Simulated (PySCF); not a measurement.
**Run report: Si2PNH8S, NMR shielding calculation**

System: Si2PNH8S.
Method: GIAO WP04/pcSseg-1 NMR shielding, non-relativistic, gas phase (PySCF 2.14.0).

The geometry comes from this level: PBE0-D3(BJ)/def2-SVP. Figures and captions count atoms from 1; the log counts them from 0 in places.

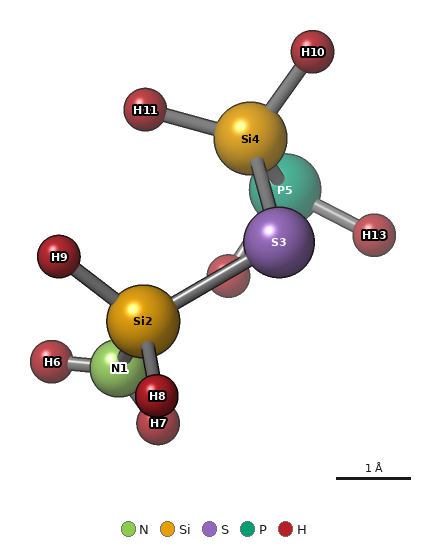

The structure (ball-and-stick view, seen at a tilt; atoms are numbered from 1 in the order of the input). Bond lengths as drawn: H–N 1.01 Å, H–P 1.43 Å, H–Si 1.49 to 1.50 Å, N–Si 1.72 Å, P–Si 2.26 Å and S–Si 2.15 to 2.16 Å.

Input
```
{"job": {"kind": "nmr", "xc": "WP04", "basis": "pcSseg-1", "pop": false}, "charge": 0, "multiplicity": 1}
N      1.592187     0.461328    -0.805925
Si     1.633872    -0.420197     0.675002
S     -0.129646    -0.097585     1.865252
Si    -1.620672    -0.685309     0.423860
P     -2.292685     0.928831    -1.005570
H      1.848630     0.023724    -1.682096
H      1.662576     1.471288    -0.842068
H      2.731968    -0.032623     1.609408
H      1.766638    -1.850834     0.275113
H     -2.801157    -1.134742     1.217272
H     -1.104270    -1.826810    -0.392420
H     -0.942678     1.223268    -1.365141
H     -2.336500     1.926566     0.016010
```

The first line tells a small driver script what to run in PySCF; the rest is the geometry in Å.

Hardware: 1 CPU thread, shared host.

Launched with:
```bash
OMP_NUM_THREADS=1 python <driver script> task.json out
```

What the program printed
```
coarse grid: 12520 points
cycle   1  E = -1393.3295463286  dE =  1.122e-01  |g| = 7.599e-01  |ddm| = 3.331e+00
cycle   2  E = -1393.1879356802  dE =  1.416e-01  |g| = 1.065e+00  |ddm| = 1.696e+00
cycle   3  E = -1393.4451881300  dE = -2.573e-01  |g| = 1.331e-01  |ddm| = 1.115e+00
cycle   4  E = -1393.4488596597  dE = -3.672e-03  |g| = 4.217e-02  |ddm| = 1.743e-01
cycle   5  E = -1393.4492881705  dE = -4.285e-04  |g| = 1.193e-02  |ddm| = 6.549e-02
cycle   6  E = -1393.4493261869  dE = -3.802e-05  |g| = 3.253e-03  |ddm| = 1.952e-02
cycle   7  E = -1393.4493294809  dE = -3.294e-06  |g| = 4.214e-04  |ddm| = 5.002e-03
final grid: 101496 points
cycle   8  E = -1393.4793793225  dE = -1.891e-05  |g| = 6.315e-03  |ddm| = 2.194e-02
cycle   9  E = -1393.4793652463  dE =  1.408e-05  |g| = 1.018e-02  |ddm| = 1.289e-02
cycle  10  E = -1393.4793875792  dE = -2.233e-05  |g| = 5.156e-04  |ddm| = 8.290e-03
cycle  11  E = -1393.4793876336  dE = -5.446e-08  |g| = 8.930e-05  |ddm| = 6.996e-04
cycle  12  E = -1393.4793876355  dE = -1.878e-09  |g| = 3.544e-05  |ddm| = 1.652e-04
cycle  13  E = -1393.4793876359  dE = -3.856e-10  |g| = 1.039e-05  |ddm| = 6.150e-05
```

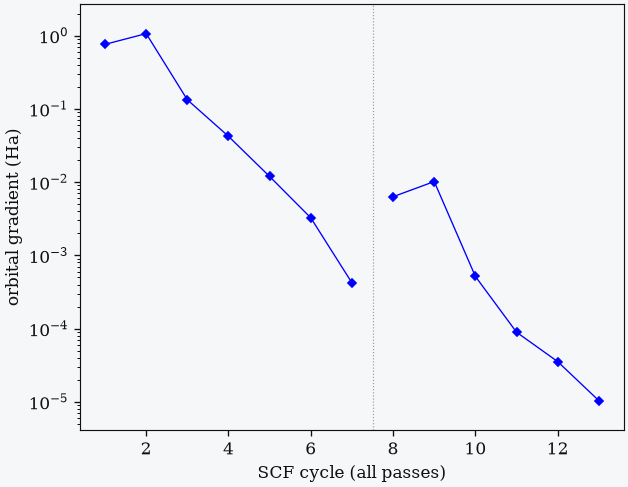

Convergence of the self-consistent field: orbital gradient against the SCF cycle. The dotted line marks the change from a coarse to the final integration grid. The first 7 cycles use a coarse grid, the final grid takes over at cycle 8, and the field converges after 13 cycles in all.

```
converged SCF energy = -1393.4793876359

GIAO shielding tensors (ppm)
atom      isotropic    diamagn.    paramagn.     s11        s22        s33       span
  0 N      229.115     322.899     -93.783    200.455    239.961    246.930     46.474
  1 Si     364.656     881.250    -516.594    304.097    384.871    404.999    100.902
  2 S      674.384    1065.414    -391.030    576.710    691.035    755.407    178.697
  3 Si     347.212     882.839    -535.628    261.911    376.965    402.759    140.848
  4 P      494.933     971.102    -476.169    468.965    501.556    514.279     45.314
  5 H       30.718      32.105      -1.388     24.907     26.395     40.850     15.943
  6 H       31.220      32.485      -1.265     25.562     27.671     40.428     14.866
  7 H       26.809      28.265      -1.455     22.092     25.159     33.177     11.085
  8 H       27.205      30.204      -3.000     23.478     25.750     32.387      8.909
  9 H       27.210      29.000      -1.790     22.757     25.829     33.043     10.286
 10 H       27.260      31.478      -4.218     23.656     26.273     31.850      8.195
 11 H       29.321      34.036      -4.716     23.641     28.178     36.143     12.502
 12 H       30.002      31.645      -1.643     26.120     28.072     35.814      9.694
```

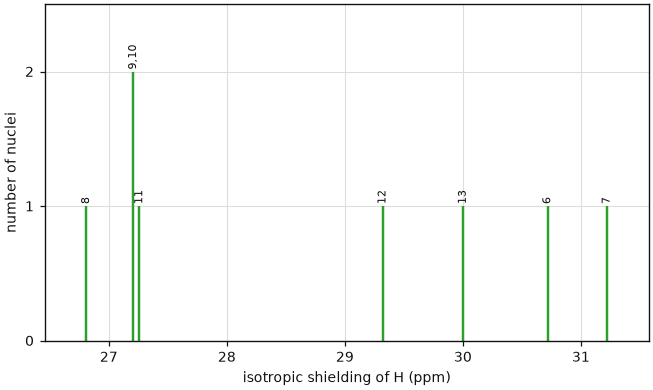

Isotropic shieldings of the hydrogen nuclei in this fixed geometry, labelled by atom number; shielding grows to the right, so chemical shift grows to the left. The least shielded is H8 (26.8 ppm), the most shielded H7 (31.2 ppm).

Results in brief

```json
{"quantity": "outcome", "value": "converged"}
{"quantity": "total energy", "value": "−1393.479388 hartree"}
{"quantity": "HOMO", "value": "−8.13 eV"}
{"quantity": "LUMO", "value": "−1.90 eV"}
{"quantity": "dipole moment", "value": "2.46 D"}
{"quantity": "isotropic shielding, N", "value": "229.1 ppm"}
{"quantity": "isotropic shielding, Si", "value": "347.2 to 364.7 ppm"}
{"quantity": "isotropic shielding, S", "value": "674.4 ppm"}
{"quantity": "isotropic shielding, P", "value": "494.9 ppm"}
{"quantity": "isotropic shielding, H", "value": "26.8 to 31.2 ppm"}
{"quantity": "wall time", "value": "15 s"}
{"quantity": "peak memory", "value": "0.86 GiB"}
```

Hardware used: one thread of Arm Neoverse V2. The machine was shared with other jobs.
